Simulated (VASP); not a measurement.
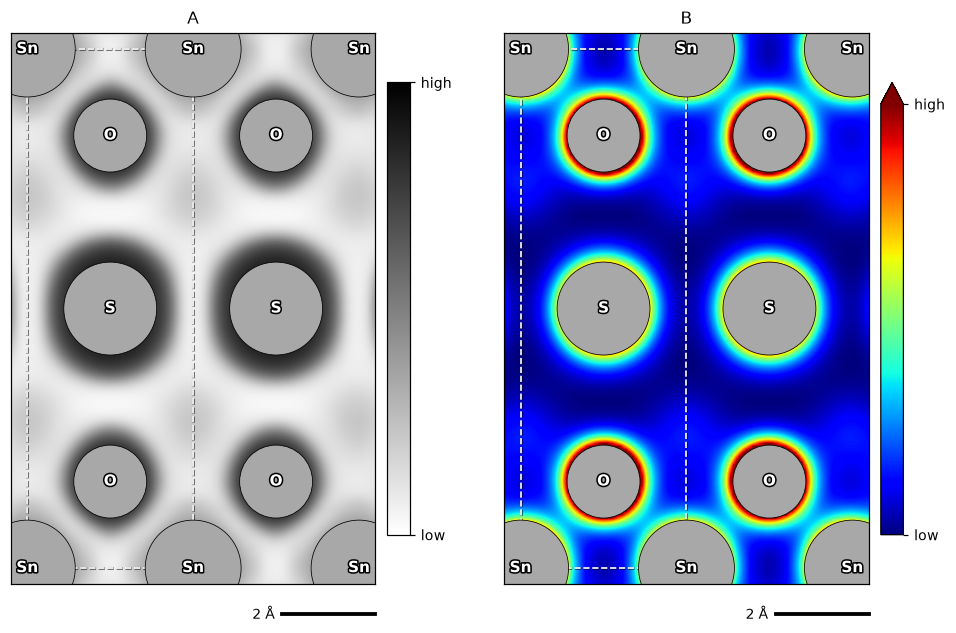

Sn$_{3}$SO$_{2}$: 2 fields on the (110) plane of the conventional cell, with unlabelled colour scales. Grey discs cover the atomic cores.

Space group P6/mmm; a cell that goes back to a database of computed crystals (as listed there, or changed since), not necessarily the ambient phase; a generated structure, not necessarily the stable one; computed pressure about −6 GPa in this cell.

The calculation used VASP, Kohn-Sham DFT of a periodic cell, r2SCAN, VASP PAW PBE potentials, gw.

Question: Match the panels to the quantities (electron localisation function and valence pseudo-density).

Answer: Panel A: electron localisation function. Panel B: valence pseudo-density. From the grid: Sn–O (2.57 Å): ρ at the midpoint is about 0.25 e/Å³; the ELF is about 0.15 at the midpoint; no shared electron pair shows on this line. S–S (3.56 Å): ρ at the midpoint is about 0.07 e/Å³; the ELF is about 0.05 at the midpoint (no localised pair shows between them).

Time and hardware: the VASP run behind this (6 atoms in its input) took 31 min (wall time) on one MPI rank of Intel Xeon Platinum 8175M (Skylake/Cascade Lake). Launch command: `mpirun -np 1 vasp_std > vasp.out`. The host was shared, so the time is rough.
